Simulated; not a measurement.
# Relaxation around Te on the N site in AlN

Te on the N site in AlN, a crystal with space group F4̄3m: neutral, in a supercell of 54 atoms whose total spin moment was set to 1 μB. The atoms were relaxed with r²SCAN.

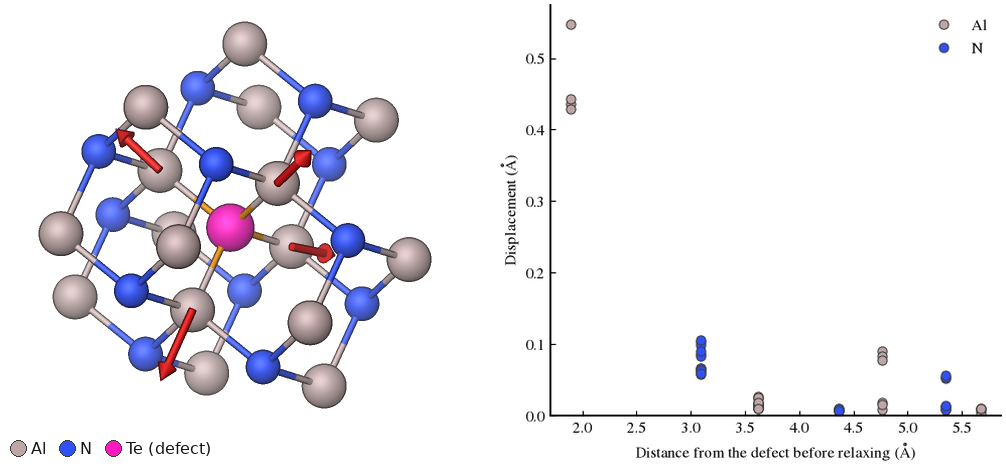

Left: the surroundings of the defect before relaxing, with arrows 3 times as long as the displacements. Right: how far each other atom moves.

The nearest neighbours of the Te atom are four Al. Their distance from it grows from 1.89 to 2.36 Å on average. The largest displacement of another atom is 0.55 Å; beyond 4.6 Å, half the shortest distance between a defect and its periodic image, no atom moves by more than 0.10 Å.

Run time: 4.8 min on 4 threads of Intel Xeon Platinum 8259CL at 2.50GHz (Skylake/Cascade Lake), shared host (relaxation of atoms, r2SCAN, spin-polarised, Al27TeN26, 54 atoms, k-mesh 1×1×1, cutoff 500 eV).
